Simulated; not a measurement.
**Frequency calculation of C3H5Ga**

System: C3H5Ga, SMILES C#[C][GaH][CH3].
Method: HF/STO-3G, RHF.

The geometry was optimised with HF/STO-3G.

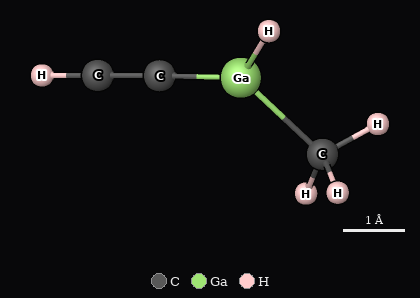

Figure 1. The structure as given in the input (ball-and-stick view, seen at a tilt). Sticks mark near contacts.

The input
```yaml
crystal:
  periodic: [false, false, false]
  atoms:
    - {symbol: C, position_ang: [1.544779, 0.713172, -1.891329]}
    - {symbol: C, position_ang: [0.882120, 0.724188, -0.905410]}
    - {symbol: Ga, position_ang: [0.009080, 0.705309, 0.375043]}
    - {symbol: C, position_ang: [-0.925051, -0.888503, 0.878720]}
    - {symbol: H, position_ang: [2.140166, 0.698991, -2.779439]}
    - {symbol: H, position_ang: [-0.255006, 1.696513, 1.311017]}
    - {symbol: H, position_ang: [-0.779909, -1.723355, 0.207470]}
    - {symbol: H, position_ang: [-0.624107, -1.217521, 1.866250]}
    - {symbol: H, position_ang: [-1.991972, -0.708892, 0.937778]}
basis:
  gaussian:
    orbitals: STO-3G
phonons:
  temperatures:
    t_min: 298.15
    t_max: 298.15
    t_step: 1
hamiltonian:
  xc: hf
```

Hardware: 1 thread of Arm Neoverse V2, 24 GiB of memory available, shared host.

Launched with:
```bash
dft run run.yaml --threads 1 --pin off --max-ram 3480MiB --events-out events.jsonl --progress --plain --runs-dir runs
```

What the program printed
```
Functional definition: HF
  name "HF"
  exchange = exact_x
  correlation = 0
486 factors; integrals over basis functions are off by at most 1.9e-5 eV
mean field evaluation 1: about -54855.9647 eV, gradient 2.1e1 eV
mean field evaluation 2: about -54856.0100 eV, gradient 2.1e1 eV
mean field evaluation 4: about -54857.5258 eV, gradient 2.1e0 eV
mean field evaluation 8: about -54857.5604 eV, gradient 1.5e-3 eV
mean field -54857.55973336 eV, -2015.9781364115 hartree, gradient 1.6e-5 eV, S^2 0.000000; 0 other end points of the search recorded, 0 dependent functions left out
the calculation of the forces begins
reference -54857.55973336 eV, -2015.9781364115 hartree; 27, 27 occupied and 11, 11 virtual orbitals, 486 factors
these checks for a lower state are left out or cut short: stability, starts, cluster_reference, orbital_swaps, neighbouring_geometries, increment
486 factors; integrals over basis functions are off by at most 1.9e-5 eV
mean field evaluation 16: about -54857.5595 eV, gradient 9.3e-5 eV
mean field -54857.55952392 eV, -2015.9781287149 hartree, gradient 1.6e-6 eV, S^2 0.000000; 0 other end points of the search recorded, 0 dependent functions left out
[... from here on the field's lines of each further geometry are left out, up to the last ...]
the calculation of the forces begins
reference -54857.55971307 eV, -2015.9781356658 hartree; 27, 27 occupied and 11, 11 virtual orbitals, 486 factors
these checks for a lower state are left out or cut short: stability, starts, cluster_reference, orbital_swaps, neighbouring_geometries, increment
486 factors; integrals over basis functions are off by at most 1.9e-5 eV
mean field evaluation 384: about -54857.5253 eV, gradient 9.5e-5 eV
mean field -54857.55971223 eV, -2015.9781356348 hartree, gradient 1.5e-6 eV, S^2 0.000000; 0 other end points of the search recorded, 0 dependent functions left out
the calculation of the forces begins
reference -54857.55971223 eV, -2015.9781356348 hartree; 27, 27 occupied and 11, 11 virtual orbitals, 486 factors
Total energy: -54857.55973336 eV, -2015.9781364115 hartree
Atom 0 at     1.544779     0.713172    -1.891329 Å, force     0.000134     0.000761     0.000759 eV/Å
Atom 1 at     0.882120     0.724188    -0.905410 Å, force     0.000413    -0.001088    -0.001514 eV/Å
Atom 2 at     0.009080     0.705309     0.375043 Å, force    -0.000088     0.000752     0.000720 eV/Å
Atom 3 at    -0.925051    -0.888503     0.878720 Å, force    -0.000695    -0.000374     0.000677 eV/Å
Atom 4 at     2.140166     0.698991    -2.779439 Å, force    -0.000175    -0.000123    -0.000043 eV/Å
Atom 5 at    -0.255006     1.696513     1.311017 Å, force    -0.000237    -0.000802    -0.000181 eV/Å
Atom 6 at    -0.779909    -1.723355     0.207470 Å, force    -0.000017     0.000685     0.000197 eV/Å
Atom 7 at    -0.624107    -1.217521     1.866250 Å, force    -0.000392     0.000428    -0.000788 eV/Å
Atom 8 at    -1.991972    -0.708892     0.937778 Å, force     0.001057    -0.000239     0.000175 eV/Å
Dipole moment:     0.114474    -0.010008    -0.174861 e Å
Vibrations: 80.61 116.80 263.91 455.56 511.33 618.62 657.18 767.11 876.44 891.51 1025.49 1050.98 1641.50 1851.45 1860.37 2002.88 2436.11 3550.29 3711.18 3739.90 3901.43 cm⁻¹, zero-point energy 1.984408 eV
```

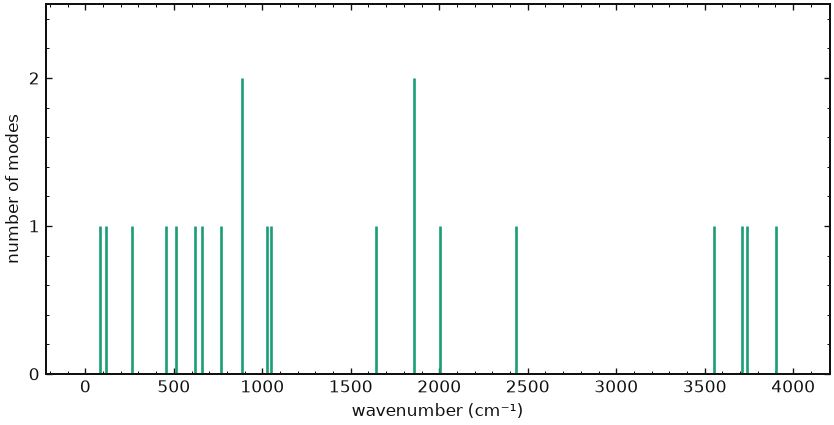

Figure 2. Harmonic vibrational wavenumbers from the force constants; neighbouring modes closer than 17 cm⁻¹ are counted in one stick. 21 modes from 81 to 3901 cm⁻¹, none imaginary.

Results in brief

| quantity | value |
| --- | --- |
| outcome | converged |
| total energy | −2015.978136 hartree |
| basis functions | 38 |
| largest force | 0.002 eV/Å |
| zero-point energy | 0.072926 hartree |
| dipole moment | 1.01 D |
| wavenumbers, lowest and highest | 81 and 3901 cm⁻¹ |
| wall time | 29 s |
| peak memory | 0.085 GiB |
